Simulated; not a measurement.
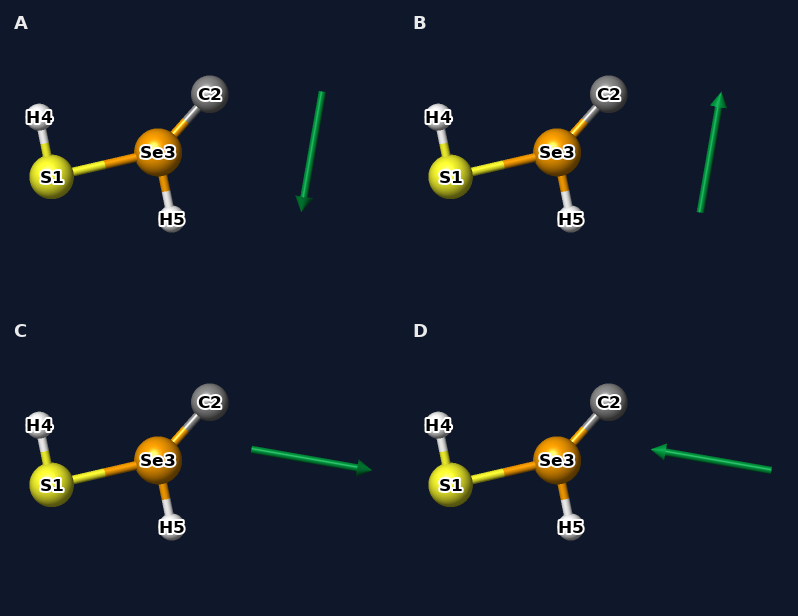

The same molecule four times, each with an arrow. The computed structure is the end point of a PBE-D4/def2-SVP optimisation. No frequency run is at hand to confirm it as a minimum. Properties computed with RKS PBE-D4/def2-SVP.

Question: Which arrow points along the dipole moment, from the negative to the positive end?

Answer: A. The dipole moment is 1.69 D; it points from the side of C2 to the side of H5 (the outermost atoms at the two ends).

The run behind this (5 atoms in its input) needed 11 s (wall time) on 2 threads of Arm Neoverse V1. The host was shared, so the time is rough. The program was a development build.
